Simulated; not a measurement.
**Run report: Si₁₆O, molecular dynamics (part 5 of 5)**

Si₁₆O (defect cell, 17 atoms in the cell); DFT PBE, scalar-relativistic, plane waves, PAW, PAW set soft_1, spin-polarised; cutoff 420 eV, 2×2×2 k-mesh, Fermi–Dirac smearing of 0.05 eV, collinear spins. One setting was made poor on purpose. It belongs to a series of runs on one base structure; here: dynamics from the start.

Geometry of the input (Å; fractional positions):
```
0.0000  5.4300  5.4300
5.4300  0.0000  5.4300
5.4300  5.4300  0.0000
Si -0.0036  0.0020  0.0015
Si 0.1256  0.1258  0.1234
Si 0.0047  -0.0158  0.4975
Si 0.1527  0.0773  0.6301
Si 0.0029  0.5002  0.0008
Si 0.1232  0.6265  0.1291
Si 0.0368  0.4485  0.5041
Si 0.1269  0.6089  0.6268
Si 0.4995  0.0152  0.0008
Si 0.6221  0.1813  0.0851
Si 0.5100  0.0472  0.4569
Si 0.6290  0.1225  0.6271
Si 0.4947  0.5530  -0.0290
Si 0.6284  0.6399  0.1238
Si 0.5007  0.4922  0.4996
Si 0.6655  0.5783  0.6146
O  0.6846  0.8126  0.4292
```

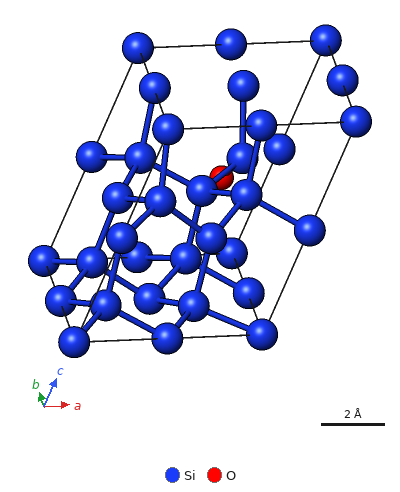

**Figure 1.** The geometry at step 177 of the log (ball-and-stick view of the cell of the calculation, seen at an oblique angle).

Trajectory as extended XYZ, continued:
```
17
Lattice="0.0000 5.4300 5.4300 5.4300 0.0000 5.4300 5.4300 5.4300 0.0000" Properties=species:S:1:pos:R:3:forces:R:3 step=153 time_fs=153.0 energy=-10738.86672 temperature=4.7
Si    0.0085   -0.0255   -0.0235    0.0035   0.0242  -0.0012
Si    1.3455    1.3338    1.3550   -0.0146  -0.0204   0.0002
Si    2.6081    2.6953   -0.0824   -0.0032   0.0187   0.0083
Si    3.8221    4.2330    1.2215   -0.0001   0.0140   0.0190
Si    2.7311    0.0239    2.7280   -0.0004   0.0268  -0.0024
Si    4.1059    1.3852    4.0664    0.0119  -0.0345  -0.0153
Si    5.1706    2.9826    2.6554   -0.0045  -0.0216   0.0010
Si    6.7188    4.1236    4.0171    0.0156  -0.0497  -0.0322
Si    0.0547    2.6709    2.7920    0.0458   0.0271  -0.0069
Si    1.4198    3.8104    4.3400    0.0087   0.0123  -0.0088
Si    2.7187    5.2106    3.0073   -0.0404   0.0856   0.0033
Si    4.0662    6.7618    4.0876   -0.0227  -0.0159  -0.0364
Si    2.8574    2.5515    5.6811   -0.0110   0.0329  -0.0164
Si    4.1639    4.0926    6.8872   -0.0160  -0.0045   0.0370
Si    5.4238    5.4615    5.4341    0.0003   0.0222   0.0106
Si    6.4987    7.0146    6.7820   -0.0073  -0.1163   0.0568
O     6.7730    6.1073    8.1533    0.0346  -0.0009  -0.0165
17
Lattice="0.0000 5.4300 5.4300 5.4300 0.0000 5.4300 5.4300 5.4300 0.0000" Properties=species:S:1:pos:R:3:forces:R:3 step=158 time_fs=158.0 energy=-10738.86606 temperature=5.1
Si    0.0069   -0.0257   -0.0257    0.0058   0.0103   0.0019
Si    1.3449    1.3307    1.3527   -0.0176  -0.0083   0.0182
Si    2.6069    2.6924   -0.0836    0.0138   0.0225   0.0046
Si    3.8203    4.2325    1.2183   -0.0097   0.0137   0.0404
Si    2.7319    0.0252    2.7286   -0.0079   0.0194  -0.0006
Si    4.1067    1.3866    4.0661   -0.0005  -0.0215  -0.0157
Si    5.1694    2.9858    2.6564    0.0016  -0.0214  -0.0072
Si    6.7201    4.1238    4.0184    0.0080  -0.0436  -0.0408
Si    0.0541    2.6686    2.7904    0.0422   0.0251  -0.0149
Si    1.4163    3.8081    4.3394    0.0285   0.0175  -0.0126
Si    2.7180    5.2078    3.0080   -0.0257   0.0926  -0.0034
Si    4.0675    6.7599    4.0878   -0.0300  -0.0364  -0.0360
Si    2.8583    2.5537    5.6809   -0.0240   0.0293  -0.0101
Si    4.1643    4.0945    6.8883   -0.0114  -0.0162   0.0299
Si    5.4263    5.4619    5.4362    0.0030   0.0405   0.0182
Si    6.4998    7.0175    6.7851   -0.0016  -0.1189   0.0328
O     6.7768    6.1119    8.1561    0.0252  -0.0049  -0.0048
17
Lattice="0.0000 5.4300 5.4300 5.4300 0.0000 5.4300 5.4300 5.4300 0.0000" Properties=species:S:1:pos:R:3:forces:R:3 step=163 time_fs=163.0 energy=-10738.86531 temperature=5.6
Si    0.0053   -0.0258   -0.0281    0.0063  -0.0077   0.0060
Si    1.3442    1.3273    1.3504   -0.0173   0.0078   0.0331
Si    2.6057    2.6894   -0.0849    0.0314   0.0230   0.0016
Si    3.8183    4.2321    1.2153   -0.0179   0.0139   0.0609
Si    2.7326    0.0268    2.7293   -0.0163   0.0077   0.0014
Si    4.1076    1.3879    4.0657   -0.0149  -0.0033  -0.0121
Si    5.1682    2.9889    2.6574    0.0082  -0.0238  -0.0185
Si    6.7216    4.1236    4.0194   -0.0025  -0.0309  -0.0444
Si    0.0538    2.6664    2.7885    0.0330   0.0197  -0.0193
Si    1.4126    3.8057    4.3386    0.0489   0.0253  -0.0160
Si    2.7169    5.2056    3.0086    0.0047   0.0785  -0.0079
Si    4.0688    6.7575    4.0877   -0.0291  -0.0467  -0.0305
Si    2.8589    2.5564    5.6805   -0.0381   0.0196  -0.0019
Si    4.1648    4.0964    6.8897   -0.0052  -0.0253   0.0183
Si    5.4291    5.4626    5.4385    0.0028   0.0468   0.0193
Si    6.5009    7.0195    6.7887    0.0042  -0.0983  -0.0062
O     6.7812    6.1169    8.1591    0.0017  -0.0065   0.0160
17
Lattice="0.0000 5.4300 5.4300 5.4300 0.0000 5.4300 5.4300 5.4300 0.0000" Properties=species:S:1:pos:R:3:forces:R:3 step=167 time_fs=167.0 energy=-10738.86455 temperature=6.1
Si    0.0039   -0.0260   -0.0301    0.0052  -0.0231   0.0101
Si    1.3435    1.3243    1.3487   -0.0146   0.0221   0.0409
Si    2.6048    2.6869   -0.0860    0.0441   0.0212   0.0002
Si    3.8165    4.2318    1.2131   -0.0219   0.0141   0.0738
Si    2.7332    0.0283    2.7299   -0.0226  -0.0039   0.0027
Si    4.1082    1.3890    4.0652   -0.0269   0.0131  -0.0063
Si    5.1671    2.9915    2.6581    0.0137  -0.0277  -0.0291
Si    6.7229    4.1232    4.0200   -0.0125  -0.0170  -0.0427
Si    0.0537    2.6646    2.7868    0.0221   0.0133  -0.0188
Si    1.4098    3.8038    4.3378    0.0638   0.0327  -0.0188
Si    2.7160    5.2042    3.0092    0.0334   0.0557  -0.0097
Si    4.0696    6.7552    4.0874   -0.0218  -0.0461  -0.0228
Si    2.8592    2.5589    5.6802   -0.0480   0.0083   0.0051
Si    4.1651    4.0979    6.8911    0.0001  -0.0298   0.0066
Si    5.4316    5.4635    5.4407    0.0006   0.0418   0.0149
Si    6.5019    7.0207    6.7918    0.0084  -0.0694  -0.0400
O     6.7851    6.1211    8.1618   -0.0234  -0.0051   0.0339
17
Lattice="0.0000 5.4300 5.4300 5.4300 0.0000 5.4300 5.4300 5.4300 0.0000" Properties=species:S:1:pos:R:3:forces:R:3 step=172 time_fs=172.0 energy=-10738.86338 temperature=6.6
Si    0.0020   -0.0264   -0.0327    0.0020  -0.0403   0.0164
Si    1.3425    1.3206    1.3466   -0.0080   0.0397   0.0437
Si    2.6040    2.6838   -0.0874    0.0559   0.0172  -0.0001
Si    3.8138    4.2316    1.2107   -0.0223   0.0134   0.0822
Si    2.7337    0.0302    2.7308   -0.0289  -0.0196   0.0037
Si    4.1089    1.3907    4.0646   -0.0412   0.0325   0.0039
Si    5.1658    2.9947    2.6588    0.0208  -0.0350  -0.0427
Si    6.7245    4.1225    4.0204   -0.0256   0.0027  -0.0350
Si    0.0538    2.6623    2.7844    0.0058   0.0042  -0.0120
Si    1.4065    3.8016    4.3366    0.0786   0.0421  -0.0231
Si    2.7151    5.2027    3.0098    0.0625   0.0221  -0.0105
Si    4.0707    6.7517    4.0868   -0.0053  -0.0343  -0.0100
Si    2.8593    2.5622    5.6799   -0.0552  -0.0083   0.0130
Si    4.1655    4.0997    6.8929    0.0056  -0.0318  -0.0099
Si    5.4349    5.4651    5.4437   -0.0042   0.0232   0.0034
Si    6.5032    7.0216    6.7956    0.0131  -0.0270  -0.0735
O     6.7899    6.1267    8.1660   -0.0537  -0.0008   0.0505
17
Lattice="0.0000 5.4300 5.4300 5.4300 0.0000 5.4300 5.4300 5.4300 0.0000" Properties=species:S:1:pos:R:3:forces:R:3 step=177 time_fs=177.0 energy=-10738.86209 temperature=7.1
Si    0.0000   -0.0272   -0.0354   -0.0029  -0.0515   0.0237
Si    1.3412    1.3169    1.3448    0.0011   0.0543   0.0380
Si    2.6037    2.6806   -0.0890    0.0611   0.0131   0.0010
Si    3.8107    4.2315    1.2089   -0.0168   0.0106   0.0793
Si    2.7341    0.0321    2.7317   -0.0320  -0.0341   0.0034
Si    4.1093    1.3927    4.0640   -0.0533   0.0467   0.0165
Si    5.1646    2.9980    2.6592    0.0275  -0.0434  -0.0544
Si    6.7261    4.1219    4.0206   -0.0376   0.0215  -0.0219
Si    0.0539    2.6598    2.7816   -0.0111  -0.0042   0.0012
Si    1.4037    3.7995    4.3351    0.0865   0.0498  -0.0283
Si    2.7147    5.2013    3.0104    0.0705  -0.0042  -0.0112
Si    4.0717    6.7477    4.0861    0.0172  -0.0123   0.0052
Si    2.8589    2.5658    5.6796   -0.0539  -0.0246   0.0188
Si    4.1660    4.1013    6.8949    0.0087  -0.0302  -0.0264
Si    5.4384    5.4670    5.4470   -0.0104  -0.0063  -0.0125
Si    6.5049    7.0225    6.7991    0.0169   0.0112  -0.0860
O     6.7944    6.1328    8.1713   -0.0714   0.0036   0.0535
17
Lattice="0.0000 5.4300 5.4300 5.4300 0.0000 5.4300 5.4300 5.4300 0.0000" Properties=species:S:1:pos:R:3:forces:R:3 step=181 time_fs=181.0 energy=-10738.86110 temperature=7.7
Si   -0.0018   -0.0282   -0.0376   -0.0073  -0.0538   0.0298
Si    1.3401    1.3140    1.3435    0.0093   0.0621   0.0279
Si    2.6038    2.6778   -0.0903    0.0599   0.0109   0.0026
Si    3.8079    4.2314    1.2078   -0.0082   0.0063   0.0683
Si    2.7342    0.0335    2.7326   -0.0317  -0.0432   0.0021
Si    4.1093    1.3948    4.0635   -0.0603   0.0519   0.0269
Si    5.1637    3.0005    2.6592    0.0320  -0.0497  -0.0607
Si    6.7272    4.1214    4.0206   -0.0452   0.0332  -0.0090
Si    0.0540    2.6576    2.7792   -0.0230  -0.0087   0.0153
Si    1.4017    3.7980    4.3336    0.0866   0.0533  -0.0324
Si    2.7147    5.2001    3.0109    0.0565  -0.0121  -0.0122
Si    4.0727    6.7440    4.0855    0.0366   0.0098   0.0179
Si    2.8581    2.5688    5.6794   -0.0460  -0.0354   0.0215
Si    4.1665    4.1026    6.8964    0.0085  -0.0272  -0.0382
Si    5.4414    5.4686    5.4498   -0.0156  -0.0339  -0.0262
Si    6.5064    7.0232    6.8016    0.0187   0.0320  -0.0775
O     6.7974    6.1380    8.1764   -0.0709   0.0047   0.0439
17
Lattice="0.0000 5.4300 5.4300 5.4300 0.0000 5.4300 5.4300 5.4300 0.0000" Properties=species:S:1:pos:R:3:forces:R:3 step=186 time_fs=186.0 energy=-10738.85992 temperature=8.6
Si   -0.0042   -0.0300   -0.0404   -0.0123  -0.0467   0.0366
Si    1.3388    1.3106    1.3418    0.0196   0.0654   0.0101
Si    2.6044    2.6742   -0.0922    0.0513   0.0114   0.0048
Si    3.8040    4.2314    1.2068    0.0066  -0.0020   0.0450
Si    2.7341    0.0351    2.7337   -0.0276  -0.0496  -0.0009
Si    4.1088    1.3981    4.0631   -0.0644   0.0483   0.0383
Si    5.1628    3.0035    2.6587    0.0353  -0.0552  -0.0626
Si    6.7283    4.1210    4.0206   -0.0505   0.0403   0.0079
Si    0.0538    2.6546    2.7760   -0.0336  -0.0099   0.0347
Si    1.3998    3.7964    4.3313    0.0780   0.0529  -0.0363
Si    2.7152    5.1984    3.0114    0.0157  -0.0011  -0.0139
Si    4.0744    6.7392    4.0849    0.0584   0.0384   0.0333
Si    2.8568    2.5725    5.6794   -0.0283  -0.0439   0.0220
Si    4.1673    4.1040    6.8982    0.0046  -0.0227  -0.0492
Si    5.4453    5.4705    5.4533   -0.0209  -0.0679  -0.0410
Si    6.5086    7.0245    6.8044    0.0183   0.0408  -0.0464
O     6.8006    6.1453    8.1841   -0.0502   0.0013   0.0173
17
Lattice="0.0000 5.4300 5.4300 5.4300 0.0000 5.4300 5.4300 5.4300 0.0000" Properties=species:S:1:pos:R:3:forces:R:3 step=191 time_fs=191.0 energy=-10738.85862 temperature=9.7
Si   -0.0070   -0.0323   -0.0430   -0.0153  -0.0285   0.0414
Si    1.3374    1.3075    1.3402    0.0283   0.0611  -0.0101
Si    2.6055    2.6704   -0.0941    0.0360   0.0164   0.0063
Si    3.7998    4.2314    1.2062    0.0235  -0.0126   0.0153
Si    2.7337    0.0364    2.7350   -0.0200  -0.0490  -0.0053
Si    4.1077    1.4020    4.0630   -0.0625   0.0326   0.0459
Si    5.1621    3.0063    2.6577    0.0346  -0.0564  -0.0561
Si    6.7291    4.1210    4.0206   -0.0499   0.0370   0.0227
Si    0.0534    2.6512    2.7729   -0.0372  -0.0049   0.0523
Si    1.3984    3.7952    4.3284    0.0599   0.0463  -0.0365
Si    2.7159    5.1965    3.0118   -0.0377   0.0302  -0.0146
Si    4.0768    6.7342    4.0845    0.0724   0.0628   0.0466
Si    2.8551    2.5762    5.6796   -0.0048  -0.0453   0.0196
Si    4.1681    4.1054    6.8996   -0.0029  -0.0191  -0.0544
Si    5.4495    5.4720    5.4569   -0.0236  -0.0947  -0.0490
Si    6.5112    7.0263    6.8071    0.0132   0.0304  -0.0033
O     6.8033    6.1532    8.1927   -0.0139  -0.0063  -0.0209
17
Lattice="0.0000 5.4300 5.4300 5.4300 0.0000 5.4300 5.4300 5.4300 0.0000" Properties=species:S:1:pos:R:3:forces:R:3 step=195 time_fs=195.0 energy=-10738.85738 temperature=10.7
Si   -0.0095   -0.0346   -0.0451   -0.0152  -0.0074   0.0429
Si    1.3364    1.3052    1.3386    0.0332   0.0527  -0.0253
Si    2.6067    2.6671   -0.0958    0.0202   0.0238   0.0066
Si    3.7963    4.2313    1.2057    0.0367  -0.0217  -0.0090
Si    2.7332    0.0373    2.7360   -0.0123  -0.0435  -0.0098
Si    4.1063    1.4057    4.0632   -0.0563   0.0120   0.0477
Si    5.1617    3.0084    2.6563    0.0301  -0.0536  -0.0440
Si    6.7294    4.1212    4.0208   -0.0447   0.0262   0.0309
Si    0.0528    2.6483    2.7705   -0.0343   0.0036   0.0624
Si    1.3975    3.7943    4.3257    0.0397   0.0369  -0.0322
Si    2.7163    5.1951    3.0121   -0.0751   0.0628  -0.0134
Si    4.0793    6.7303    4.0845    0.0752   0.0760   0.0549
Si    2.8536    2.5791    5.6799    0.0148  -0.0413   0.0159
Si    4.1689    4.1065    6.9006   -0.0109  -0.0179  -0.0534
Si    5.4529    5.4727    5.4597   -0.0234  -0.1069  -0.0484
Si    6.5135    7.0280    6.8093    0.0046   0.0119   0.0285
O     6.8055    6.1601    8.2000    0.0176  -0.0134  -0.0541
17
Lattice="0.0000 5.4300 5.4300 5.4300 0.0000 5.4300 5.4300 5.4300 0.0000" Properties=species:S:1:pos:R:3:forces:R:3 step=200 time_fs=200.0 energy=-10738.85553 temperature=12.0
Si   -0.0131   -0.0377   -0.0476   -0.0110   0.0239   0.0409
Si    1.3354    1.3024    1.3364    0.0358   0.0378  -0.0396
Si    2.6085    2.6629   -0.0980   -0.0015   0.0363   0.0054
Si    3.7919    4.2310    1.2050    0.0503  -0.0315  -0.0340
Si    2.7325    0.0380    2.7374   -0.0021  -0.0310  -0.0163
Si    4.1040    1.4108    4.0638   -0.0428  -0.0212   0.0433
Si    5.1614    3.0108    2.6542    0.0189  -0.0458  -0.0207
Si    6.7296    4.1217    4.0213   -0.0325   0.0036   0.0342
Si    0.0517    2.6442    2.7677   -0.0234   0.0190   0.0670
Si    1.3967    3.7935    4.3217    0.0099   0.0213  -0.0198
Si    2.7162    5.1936    3.0124   -0.0973   0.1008  -0.0091
Si    4.0833    6.7255    4.0849    0.0662   0.0819   0.0620
Si    2.8516    2.5828    5.6804    0.0354  -0.0309   0.0097
Si    4.1698    4.1078    6.9015   -0.0219  -0.0192  -0.0453
Si    5.4574    5.4728    5.4631   -0.0202  -0.1080  -0.0376
Si    6.5167    7.0305    6.8127   -0.0121  -0.0164   0.0498
O     6.8087    6.1693    8.2092    0.0482  -0.0206  -0.0899
```

Results in brief:

- outcome: finished
- mean temperature over the second half: 5 K
- trajectory: 200 steps, 200 fs
- ensemble: nvt_nose_hoover
- temperature in the input: 600.0 K
- time step: 1 fs
- electrons treated: 70
- potential energy (free energy of the electrons) (last step): −10738.8555 eV
- Fermi energy (last step): 6.610 eV
- net moment of the cell (last step): 0.00 μB
- integrated absolute moment (last step): 0.00 μB
- largest force (length of the vector) (last step): 0.140 eV/Å
- wall time: 14 min
- peak memory: 0.62 GiB

Warnings of the run: spin is on but no starting moments are given. A deliberately poor setting: cold start. The k-point mesh may be coarse for a cell of this size, so the results may not be converged. So short a trajectory is not equilibrated. The mean temperature stays far from the 600 K of the thermostat over the second half: the run isn't equilibrated.

Hardware used: one thread of Arm Neoverse V2. The host was shared, and the program was a development build.
